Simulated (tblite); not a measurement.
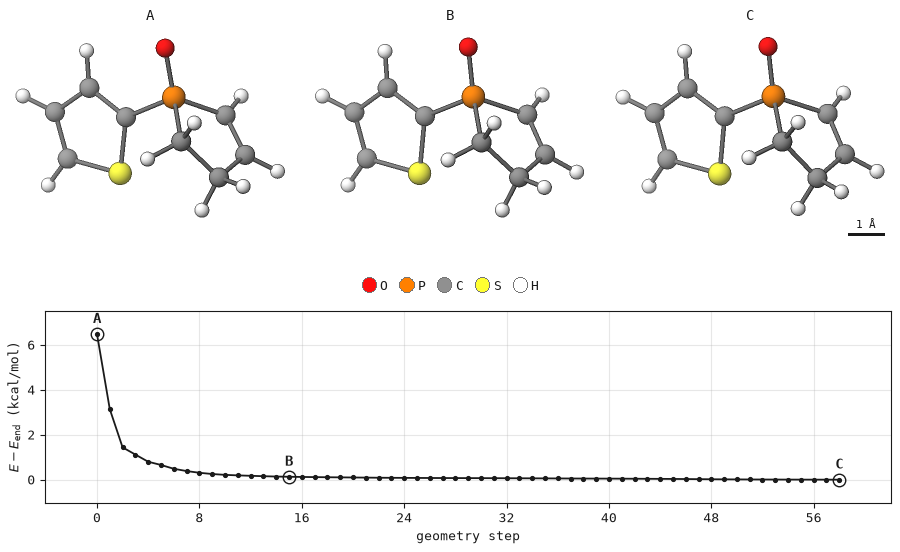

Frames of a relaxation of C8H9OPS, marked on the history of the run. The picture is a ball-and-stick view, seen at a tilt.

Method: tblite 0.8.0, GFN2-xTB geometry optimisation, gas phase. 

Q: Describe the path.

A: The atom that moves furthest after the best rigid fit is an H atom (0.18 Å). By element the largest moves are H 0.18 Å, O 0.12 Å, C 0.08 Å, P 0.08 Å, S 0.05 Å. Near-neighbour distances that change, for instance: C–P 1.739 → 1.813 Å, C–P 1.755 → 1.802 Å, O–P 1.511 → 1.465 Å, C–S 1.706 → 1.731 Å. Bond angles that change, for instance: O–P–C 111.2° → 117.5°, O–P–C 125.1° → 118.8°, P–C–H 108.3° → 105.3°. After 58 geometry steps the energy has fallen by 6.48 kcal/mol. Cost: 0.63 s on 1 thread of Arm Neoverse V1, with other jobs on the host. From step 0 to 15: the O atom moves most (0.12 Å), energy −6.35 kcal/mol. From step 15 to 58: H atoms move most (0.16 Å), energy −0.13 kcal/mol.

```tsv
step	E − E(0), kcal/mol
0	0.00
1	-3.34
2	-5.04
3	-5.37
4	-5.68
5	-5.83
6	-6.00
7	-6.10
8	-6.18
9	-6.23
10	-6.27
13	-6.33
15	-6.35
18	-6.37
20	-6.38
23	-6.40
25	-6.40
28	-6.41
30	-6.41
33	-6.42
35	-6.42
38	-6.43
40	-6.44
43	-6.44
45	-6.45
48	-6.46
50	-6.47
53	-6.48
55	-6.48
58	-6.48
```
